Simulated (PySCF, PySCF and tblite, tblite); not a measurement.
# C₅H₁₀OS₂: telling isomers apart by computed NMR, part 2 of 3

PySCF and tblite. Atoms count from 0. The steps go on from the part before.

## 7. Shieldings, isomer B, conformer 2: PBE0/pcSseg-1

The job: settings as JSON, then the geometry in Å.

```
{"job": {"xc": "PBE0", "basis": "pcSseg-1", "kind": "nmr", "pop": false}, "charge": 0, "multiplicity": 1}
C      2.765172     0.549573    -0.291470
O      1.776596    -0.424974    -0.539418
C      0.520707    -0.113699    -0.061373
C     -0.382503    -1.327347    -0.250283
C     -1.696596    -1.222889     0.505237
S     -2.810277     0.033681    -0.203657
C     -1.721700     1.465567     0.002572
S     -0.190500     1.359187    -0.959618
H      3.696040     0.142078    -0.678160
H      2.529056     1.486253    -0.805579
H      2.862474     0.744478     0.782947
H      0.558947     0.192643     0.999943
H     -0.568275    -1.461593    -1.317500
H      0.170549    -2.199436     0.108473
H     -2.249552    -2.158480     0.442600
H     -1.532473    -0.972970     1.555595
H     -1.474621     1.578757     1.057927
H     -2.261805     2.335488    -0.359894
```

Log:

```text
coarse grid: 15968 points
cycle   1  E = -1067.3525343895  dE =  1.014e+00  |g| = 5.428e-01  |ddm| = 3.873e+00
cycle   2  E = -1067.3046308145  dE =  4.790e-02  |g| = 7.669e-01  |ddm| = 1.204e+00
cycle   3  E = -1067.4119131115  dE = -1.073e-01  |g| = 8.450e-02  |ddm| = 7.483e-01
cycle   4  E = -1067.4131770890  dE = -1.264e-03  |g| = 3.397e-02  |ddm| = 1.102e-01
cycle   5  E = -1067.4134295450  dE = -2.525e-04  |g| = 8.152e-03  |ddm| = 4.140e-02
cycle   6  E = -1067.4134442097  dE = -1.466e-05  |g| = 3.062e-03  |ddm| = 1.172e-02
cycle   7  E = -1067.4134462643  dE = -2.055e-06  |g| = 6.903e-04  |ddm| = 3.483e-03
final grid: 144464 points
cycle   8  E = -1067.4781970981  dE = -5.283e-05  |g| = 1.285e-02  |ddm| = 3.899e-02
cycle   9  E = -1067.4781651565  dE =  3.194e-05  |g| = 1.790e-02  |ddm| = 2.257e-02
cycle  10  E = -1067.4782315260  dE = -6.637e-05  |g| = 1.589e-03  |ddm| = 1.445e-02
cycle  11  E = -1067.4782320881  dE = -5.621e-07  |g| = 2.545e-04  |ddm| = 1.823e-03
cycle  12  E = -1067.4782321009  dE = -1.277e-08  |g| = 1.155e-04  |ddm| = 4.455e-04
cycle  13  E = -1067.4782321039  dE = -3.066e-09  |g| = 3.782e-05  |ddm| = 1.642e-04
cycle  14  E = -1067.4782321042  dE = -3.270e-10  |g| = 4.951e-06  |ddm| = 3.354e-05
converged SCF energy = -1067.4782321042

GIAO shielding tensors (ppm)
atom      isotropic    diamagn.    paramagn.     s11        s22        s33       span
  0 C      128.507     244.533    -116.026     93.293    110.606    181.623     88.331
  1 O      275.674     395.203    -119.529    246.725    265.502    314.795     68.070
  2 C       92.058     247.574    -155.516     64.484     81.797    129.893     65.409
  3 C      145.841     246.099    -100.258    135.914    144.593    157.017     21.104
  4 C      148.297     248.039     -99.743    136.306    147.625    160.960     24.653
  5 S      463.932    1053.853    -589.921    296.745    526.941    568.109    271.364
  6 C      141.387     251.621    -110.235    113.525    148.060    162.575     49.050
  7 S      426.602    1056.959    -630.357    264.158    482.558    533.091    268.933
  8 H       27.904      27.698       0.206     23.668     25.488     34.556     10.889
  9 H       27.561      29.294      -1.733     22.100     27.068     33.516     11.415
 10 H       28.619      29.033      -0.415     25.172     25.724     34.959      9.787
 11 H       27.497      32.804      -5.308     24.811     27.925     29.754      4.944
 12 H       29.565      29.686      -0.121     27.060     27.965     33.670      6.610
 13 H       29.367      30.328      -0.960     24.649     28.584     34.869     10.219
 14 H       28.902      28.373       0.529     22.879     27.017     36.810     13.931
 15 H       28.916      29.820      -0.903     24.006     28.092     34.651     10.645
 16 H       27.763      30.406      -2.642     20.700     28.253     34.337     13.638
 17 H       28.073      29.226      -1.153     21.607     26.818     35.794     14.187
```

It took 35 s on 1 thread of Arm Neoverse V2, shared host; peak memory 0.87 GiB.

Key values: HOMO -6.29 eV, LUMO 0.35 eV; dipole 2.56 D.

## 8. The ensemble, isomer B: properties at PBE0/pcSseg-1

The job: settings as JSON, then the geometry in Å.

```
{"job": {"study": "conf", "smiles": "CO[C@@H]1CCSCS1", "search": {"seed": 525, "n_embed": 90, "ff_keep": 18, "window": 2.5, "nmax": 5, "temps": [250, 298.15, 350], "t_ref": 298.15, "order": 0.0005}, "level": {"nmr": {"xc": "PBE0", "basis": "pcSseg-1"}}, "kind": "conf"}, "charge": 0, "multiplicity": 1}
C     -2.367921     0.455567     0.559806
O     -1.114471    -0.187844     0.571903
C     -0.535373    -0.339016    -0.678841
C      0.605940    -1.350090    -0.604052
C      1.635789    -1.010883     0.463191
S      2.625229     0.455640     0.028085
C      1.257716     1.638046    -0.027153
S      0.065335     1.283149    -1.345819
H     -3.099954    -0.127801    -0.009578
H     -2.683527     0.532007     1.597877
H     -2.291362     1.455518     0.120020
H     -1.272315    -0.660322    -1.429008
H      0.170564    -2.324114    -0.366130
H      1.084229    -1.408838    -1.583432
H      1.150843    -0.822987     1.421286
H      2.354785    -1.821208     0.569826
H      1.674644     2.621014    -0.225534
H      0.731089     1.618480     0.925896
```

Log:

```text
conformer  sym    E(xTB)   E(DFT)   G(298.15 K)  weight  dipole/D
    1     C1      0.000    0.000    0.000   0.9974    2.483
    2     C1      2.534    3.848    3.529   0.0026    2.559

mean shielding (ppm) by class
class atoms           250 K   298.15 K      350 K
  0 C  0            128.921     128.92    128.919
  1 O  1            293.707    293.674    293.606
  2 C  2              99.76     99.746     99.717
  3 C  3            148.776    148.771     148.76
  4 C  4            156.074     156.06    156.031
  5 S  5            469.423    469.413    469.392
  6 C  6            148.961    148.947    148.919
  7 S  7            462.325    462.262    462.127
  8 H  8,9,10        28.034     28.034     28.034
  9 H  11            27.356     27.357     27.357
 10 H  12            29.489     29.489     29.489
 11 H  13            29.418     29.418     29.418
 12 H  14            28.059      28.06     28.064
 13 H  15            29.467     29.466     29.464
 14 H  16            28.678     28.676     28.673
 15 H  17            27.015     27.017     27.021
```

The search (ETKDG, MMFF94s, GFN2-xTB) embedded 90 structures, kept 9 distinct ones after the force field and 3 after xTB; 2 were carried on (window 2.5 kcal/mol at the search's own energies). Energies: PBE0/pcSseg-1 with D3(BJ).

The conformers at 298 K:

| no. | group | mirror pair | ΔE xTB | ΔE DFT | ΔG | weight (%) | μ (D) | C0–O1–C2–S7 (°) | A, B, C (GHz) |
| --- | --- | --- | --- | --- | --- | --- | --- | --- | --- |
| 1 | C1 | no | 0.00 | 0.00 | 0.00 | 99.7 | 2.48 | 72 | 2.27, 1.17, 0.97 |
| 2 | C1 | no | 2.53 | 3.85 | 3.53 | 0.3 | 2.56 | 66 | 2.82, 1.00, 0.79 |

Energies in kcal/mol. ΔG holds xTB vibrations and rotation, symmetry numbers and mirror pairs.

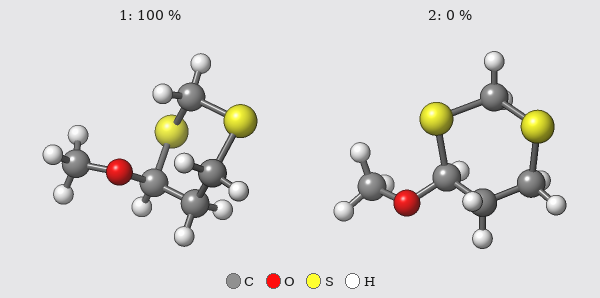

The conformers with their weights.

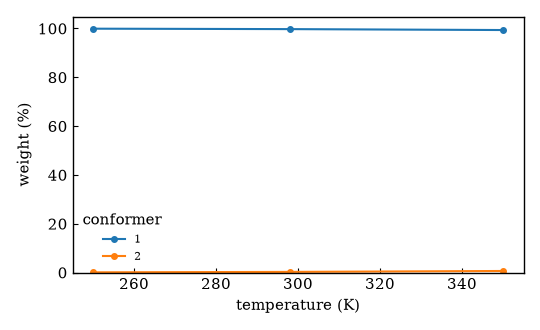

Weights against temperature.

Other ways of weighting, at the same temperature:

| scheme | 1 | 2 | mean μ (D) |
| --- | --- | --- | --- |
| DFT free energy | 100 | 0 | 2.48 |
| DFT energy, symmetry counted | 100 | 0 | 2.48 |
| DFT energy alone | 100 | 0 | 2.48 |
| xTB energy, symmetry counted | 99 | 1 | 2.48 |
| xTB free energy | 98 | 2 | 2.48 |
| lowest conformer only | 100 | 0 | 2.48 |
| equal weights | 50 | 50 | 2.52 |
| conformers found from three starts alone | 0 | 100 | 2.56 |

Shifts against references run at the same level (17O H2O 336.1, 33S CS2 504, 13C TMS 186.9, 1H TMS 31.72 ppm of shielding), by class of atoms, at 298 K:

| atoms | environment | no. 1 | no. 2 | average |
| --- | --- | --- | --- | --- |
| C2 | sp3 CH bonded to O and S | 87.2 | 94.9 | 87.2 |
| C0 | methyl carbon bonded to O | 58.0 | 58.4 | 58.0 |
| C3 | sp3 CH2 in a ring | 38.1 | 41.1 | 38.2 |
| C6 | sp3 CH2 bonded to 2 S | 38.0 | 45.5 | 38.0 |
| C4 | sp3 CH2 bonded to S | 30.8 | 38.6 | 30.9 |
| H17 | hydrogen on an sp3 CH2 bonded to 2 S | 4.70 | 3.64 | 4.70 |
| H11 | hydrogen on an sp3 CH bonded to O and S | 4.36 | 4.22 | 4.36 |
| H8, H9, H10 | hydrogen on a methyl carbon bonded to O | 3.68 | 3.69 | 3.68 |
| H14 | hydrogen on an sp3 CH2 bonded to S | 3.66 | 2.81 | 3.66 |
| H16 | hydrogen on an sp3 CH2 bonded to 2 S | 3.04 | 3.95 | 3.04 |
| H13 | hydrogen on an sp3 CH2 in a ring | 2.30 | 2.35 | 2.30 |
| H15 | hydrogen on an sp3 CH2 bonded to S | 2.25 | 2.80 | 2.25 |
| H12 | hydrogen on an sp3 CH2 in a ring | 2.23 | 2.15 | 2.23 |
| O1 | ether oxygen | 42.4 | 60.4 | 42.4 |
| S7 | sulfide sulfur | 41 | 77 | 41 |
| S5 | sulfide sulfur | 34 | 40 | 34 |

Effective distances for nuclear Overhauser effects, ⟨r⁻⁶⟩^(−1/6) over all pairs of two classes (Å): H12···H13 1.78; H14···H15 1.78; H16···H17 1.79; H12···H15 2.43; H11···H12 2.45; H11···H13 2.48; H12···H14 2.53; H13···H15 2.53.

## 9. GFN2-xTB relaxation, isomer C, conformer 1

The job: settings as JSON, then the geometry in Å.

```
{"job": {"xc": "GFN2-xTB", "basis": "xTB", "kind": "relax"}, "charge": 0, "multiplicity": 1}
C      2.690200     0.300100    -0.686900
O      1.706700     0.018100     0.304100
C      0.411200    -0.255200    -0.223400
C     -0.300600    -1.166100     0.769700
S     -1.940600    -1.744900     0.247800
C     -2.762800    -0.140800     0.102600
S     -1.992500     0.897900    -1.165300
C     -0.338100     1.080300    -0.414700
H      3.643300     0.483300    -0.188300
H      2.796100    -0.551500    -1.356100
H      2.407000     1.195300    -1.254700
H      0.507500    -0.781900    -1.182600
H      0.316100    -2.059600     0.957300
H     -0.384900    -0.686600     1.753600
H     -2.762000     0.382200     1.073500
H     -3.803300    -0.309800    -0.164100
H      0.232000     1.741600    -1.069900
H     -0.434200     1.603900     0.534700
```

Log:

```text
step      E/eV     max force
  0    -716.97958    0.858
  1    -717.00317    0.281
  2    -717.01552    0.260
  3    -717.02921    0.308
  4    -717.03716    0.245
  5    -717.04029    0.118
  6    -717.04234    0.134
  7    -717.04427    0.114
  8    -717.04589    0.120
  9    -717.04701    0.070
 10    -717.04793    0.084
 11    -717.04899    0.093
 12    -717.05002    0.075
 13    -717.05067    0.049
 14    -717.05101    0.043
 15    -717.05126    0.044
 16    -717.05153    0.047
 17    -717.05180    0.039
 18    -717.05180    0.039
 19    -717.05193    0.028
 20    -717.05213    0.026
 21    -717.05222    0.027
 22    -717.05242    0.026
 23    -717.05258    0.029
 24    -717.05276    0.034
 25    -717.05295    0.039
 26    -717.05319    0.041
 27    -717.05341    0.039
 28    -717.05358    0.026
 29    -717.05374    0.029
 30    -717.05394    0.034
 31    -717.05420    0.043
 32    -717.05450    0.050
 33    -717.05477    0.047
 34    -717.05502    0.039
 35    -717.05528    0.035
 36    -717.05554    0.040
 37    -717.05576    0.045
 38    -717.05593    0.047
 39    -717.05607    0.038
 40    -717.05620    0.030
 41    -717.05631    0.030
 42    -717.05641    0.034
 43    -717.05654    0.044
 44    -717.05674    0.050
 45    -717.05700    0.045
 46    -717.05722    0.028
 47    -717.05736    0.021
 48    -717.05742    0.016
 49    -717.05747    0.021
 50    -717.05751    0.017
 51    -717.05755    0.014
 52    -717.05757    0.011
 53    -717.05759    0.010
 54    -717.05761    0.011
 55    -717.05762    0.008
 56    -717.05763    0.005
 57    -717.05763    0.005
 58    -717.05764    0.007
 59    -717.05764    0.008
 60    -717.05765    0.006
 61    -717.05766    0.005
 62    -717.05766    0.005
 63    -717.05767    0.004
 64    -717.05767    0.004
 65    -717.05767    0.003
```

The energy fell by 0.078 eV, and the atoms moved 0.09 Å (root mean square).

## 10. Shieldings, isomer C, conformer 1: PBE0/pcSseg-1

The job: settings as JSON, then the geometry in Å.

```
{"job": {"xc": "PBE0", "basis": "pcSseg-1", "kind": "nmr", "pop": false}, "charge": 0, "multiplicity": 1}
C      2.661852     0.270817    -0.731573
O      1.719306    -0.015286     0.273011
C      0.400063    -0.228413    -0.190390
C     -0.281060    -1.123851     0.842402
S     -1.875719    -1.760582     0.251904
C     -2.721173    -0.168933     0.058254
S     -1.943018     0.904574    -1.176590
C     -0.336112     1.104468    -0.353163
H      3.622439     0.350759    -0.227183
H      2.704032    -0.534857    -1.473702
H      2.446017     1.214007    -1.244830
H      0.417967    -0.749815    -1.160835
H      0.340467    -1.996697     1.034832
H     -0.436270    -0.583911     1.777636
H     -2.740828     0.345610     1.018175
H     -3.729286    -0.379082    -0.287693
H      0.232750     1.779282    -0.991286
H     -0.490188     1.578228     0.618230
```

Log:

```text
coarse grid: 15968 points
cycle   1  E = -1067.3565348164  dE =  9.918e-01  |g| = 5.303e-01  |ddm| = 3.882e+00
cycle   2  E = -1067.3111602250  dE =  4.537e-02  |g| = 7.486e-01  |ddm| = 1.194e+00
cycle   3  E = -1067.4114769120  dE = -1.003e-01  |g| = 8.273e-02  |ddm| = 7.740e-01
cycle   4  E = -1067.4128110429  dE = -1.334e-03  |g| = 2.514e-02  |ddm| = 1.142e-01
cycle   5  E = -1067.4129505987  dE = -1.396e-04  |g| = 5.716e-03  |ddm| = 3.327e-02
cycle   6  E = -1067.4129575094  dE = -6.911e-06  |g| = 1.673e-03  |ddm| = 7.149e-03
final grid: 144464 points
cycle   7  E = -1067.4790786395  dE = -4.900e-05  |g| = 1.401e-02  |ddm| = 3.693e-02
cycle   8  E = -1067.4790396920  dE =  3.895e-05  |g| = 1.963e-02  |ddm| = 2.469e-02
cycle   9  E = -1067.4791200238  dE = -8.033e-05  |g| = 1.561e-03  |ddm| = 1.544e-02
cycle  10  E = -1067.4791205355  dE = -5.117e-07  |g| = 2.662e-04  |ddm| = 1.716e-03
cycle  11  E = -1067.4791205493  dE = -1.374e-08  |g| = 1.151e-04  |ddm| = 4.376e-04
cycle  12  E = -1067.4791205522  dE = -2.890e-09  |g| = 3.668e-05  |ddm| = 1.540e-04
cycle  13  E = -1067.4791205525  dE = -2.856e-10  |g| = 5.051e-06  |ddm| = 3.046e-05
converged SCF energy = -1067.4791205525

GIAO shielding tensors (ppm)
atom      isotropic    diamagn.    paramagn.     s11        s22        s33       span
  0 C      128.489     243.350    -114.862     91.444    110.383    183.639     92.195
  1 O      282.375     397.194    -114.819    249.220    262.679    335.225     86.005
  2 C      103.500     245.349    -141.849     70.087     89.956    150.456     80.369
  3 C      144.079     246.823    -102.744    136.031    139.574    156.633     20.602
  4 S      438.951    1054.494    -615.543    264.162    435.765    616.927    352.765
  5 C      142.564     252.484    -109.920    122.150    150.362    155.180     33.030
  6 S      444.646    1054.964    -610.317    274.993    436.058    622.888    347.896
  7 C      148.399     249.292    -100.894    134.238    152.144    158.815     24.577
  8 H       27.873      27.723       0.150     23.609     25.228     34.783     11.174
  9 H       28.506      28.715      -0.209     24.622     26.008     34.889     10.267
 10 H       28.116      29.372      -1.256     23.535     26.391     34.421     10.886
 11 H       28.453      31.569      -3.116     25.039     29.118     31.201      6.162
 12 H       29.021      29.857      -0.835     23.638     28.098     35.329     11.691
 13 H       29.116      30.406      -1.290     24.802     28.845     33.702      8.900
 14 H       27.899      29.716      -1.816     21.121     27.880     34.698     13.577
 15 H       28.503      29.125      -0.622     22.905     26.696     35.908     13.003
 16 H       28.817      30.946      -2.129     22.899     28.549     35.003     12.104
 17 H       29.344      31.016      -1.672     25.100     28.753     34.178      9.078
```

Run time: 35 s. Hardware: 1 thread of Arm Neoverse V2, shared host; peak memory 0.95 GiB.

In short: HOMO -6.25 eV, LUMO 0.36 eV; dipole 1.57 D.

## 11. Boltzmann average, isomer C: properties at PBE0/pcSseg-1

The job: settings as JSON, then the geometry in Å.

```
{"job": {"study": "conf", "smiles": "COC1CSCSC1", "search": {"seed": 525, "n_embed": 90, "ff_keep": 18, "window": 2.5, "nmax": 5, "temps": [250, 298.15, 350], "t_ref": 298.15, "order": 0.0005}, "level": {"nmr": {"xc": "PBE0", "basis": "pcSseg-1"}}, "kind": "conf"}, "charge": 0, "multiplicity": 1}
C      2.661852     0.270817    -0.731573
O      1.719306    -0.015286     0.273011
C      0.400063    -0.228413    -0.190390
C     -0.281060    -1.123851     0.842402
S     -1.875719    -1.760582     0.251904
C     -2.721173    -0.168933     0.058254
S     -1.943018     0.904574    -1.176590
C     -0.336112     1.104468    -0.353163
H      3.622439     0.350759    -0.227183
H      2.704032    -0.534857    -1.473702
H      2.446017     1.214007    -1.244830
H      0.417967    -0.749815    -1.160835
H      0.340467    -1.996697     1.034832
H     -0.436270    -0.583911     1.777636
H     -2.740828     0.345610     1.018175
H     -3.729286    -0.379082    -0.287693
H      0.232750     1.779282    -0.991286
H     -0.490188     1.578228     0.618230
```

Log:

```text
conformer  sym    E(xTB)   E(DFT)   G(298.15 K)  weight  dipole/D
    1     C1      0.000    0.000    0.000   1.0000    1.567

mean shielding (ppm) by class
class atoms           250 K   298.15 K      350 K
  0 C  0            128.489    128.489    128.489
  1 O  1            282.375    282.375    282.375
  2 C  2              103.5      103.5      103.5
  3 C  3,7          146.239    146.239    146.239
  4 S  4,6          441.799    441.799    441.799
  5 C  5            142.564    142.564    142.564
  6 H  8,9,10        28.165     28.165     28.165
  7 H  11            28.453     28.453     28.453
  8 H  12,16         28.919     28.919     28.919
  9 H  13,17          29.23      29.23      29.23
 10 H  14            27.899     27.899     27.899
 11 H  15            28.503     28.503     28.503
```

The search (ETKDG, MMFF94s, GFN2-xTB) embedded 90 structures, kept 7 distinct ones after the force field and 6 after xTB; 1 was carried on (window 2.5 kcal/mol at the search's own energies). Energies: PBE0/pcSseg-1 with D3(BJ).

The conformers at 298 K:

| no. | group | mirror pair | ΔE xTB | ΔE DFT | ΔG | weight (%) | μ (D) | C0–O1–C2–C3 (°) | A, B, C (GHz) |
| --- | --- | --- | --- | --- | --- | --- | --- | --- | --- |
| 1 | C1 | yes | 0.00 | 0.00 | 0.00 | 100.0 | 1.57 | 154 | 2.22, 1.05, 0.77 |

Energies in kcal/mol. ΔG holds xTB vibrations and rotation, symmetry numbers and mirror pairs.

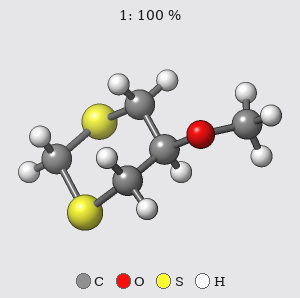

The one conformer.

Shifts against references run at the same level (17O H2O 336.1, 33S CS2 504, 13C TMS 186.9, 1H TMS 31.72 ppm of shielding), by class of atoms, at 298 K:

| atoms | environment | average |
| --- | --- | --- |
| C2 | sp3 CH bonded to O | 83.4 |
| C0 | methyl carbon bonded to O | 58.4 |
| C5 | sp3 CH2 bonded to 2 S | 44.4 |
| C3, C7 | sp3 CH2 bonded to S | 40.7 |
| H14 | hydrogen on an sp3 CH2 bonded to 2 S | 3.82 |
| H8, H9, H10 | hydrogen on a methyl carbon bonded to O | 3.55 |
| H11 | hydrogen on an sp3 CH bonded to O | 3.26 |
| H15 | hydrogen on an sp3 CH2 bonded to 2 S | 3.21 |
| H12, H16 | hydrogen on an sp3 CH2 bonded to S | 2.80 |
| H13, H17 | hydrogen on an sp3 CH2 bonded to S | 2.49 |
| O1 | ether oxygen | 53.7 |
| S4, S6 | sulfide sulfur | 62 |

Effective distances for nuclear Overhauser effects, ⟨r⁻⁶⟩^(−1/6) over all pairs of two classes (Å): H14···H15 1.79; H12···H13 1.99; H11···H12 2.53; H13···H14 2.60; H8···H11 2.64; H8···H12 2.99; H11···H13 3.07; H12···H14 3.87.

(Continued in part 3 of 3.)
